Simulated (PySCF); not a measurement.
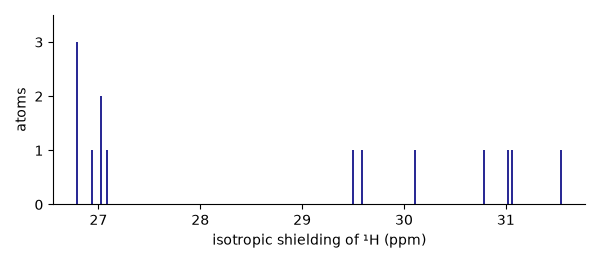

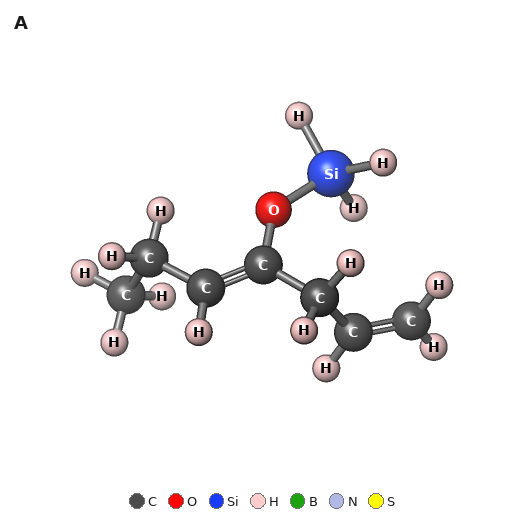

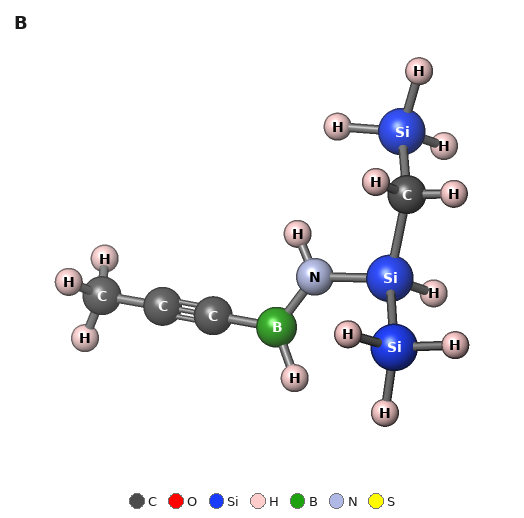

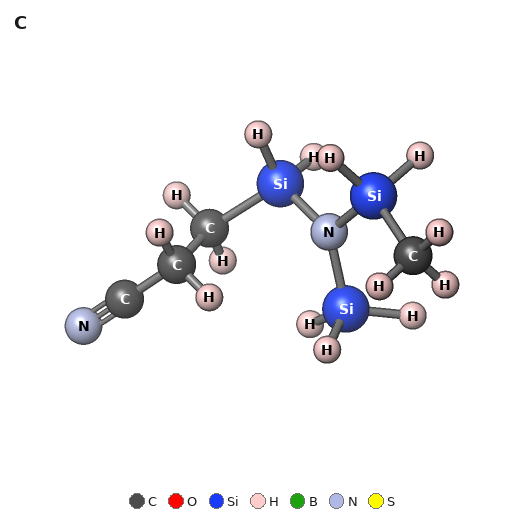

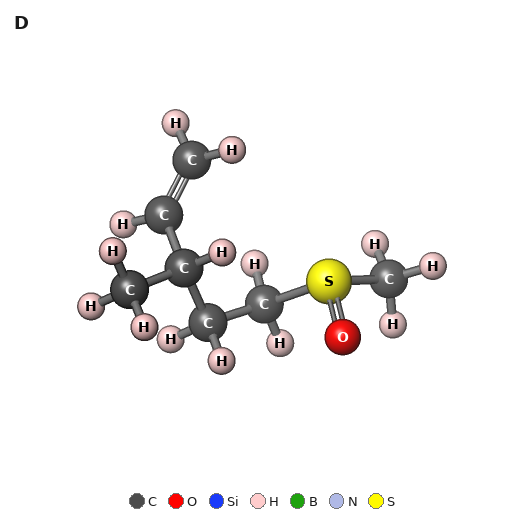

The sticks are computed shieldings of one of the molecules, for one fixed geometry (GFN2-xTB) with near-equal lines merged to their mean. Low shielding means a high chemical shift. Method: GIAO PBE0/pcSseg-1 NMR shielding, non-relativistic, gas phase (PySCF 2.14.0).

### Match the spectrum to a structure.

C, `C[SiH2]N([SiH3])[SiH2]CCC#N`. Its 14 H atoms give lines at 26.79 (3 atoms), 26.93, 27.02 (2 atoms), 27.09, 29.50, 29.59, 30.11, 30.78, 31.02, 31.06, 31.54 ppm.

The geometry is semi-empirical. Around B, Si such bond lengths and angles can be off by a tenth of an ångström or more and by several degrees, and values that hang on the shape move with them.

Timing: 4 timed runs behind this (PBE0/pcSseg-1 NMR shielding; inputs of 23 atoms) took 89 s to 2.2 min of wall time each, on one thread of Intel Xeon or Intel Xeon at 2.7 GHz. The hosts were shared with other jobs, which can slow a run.
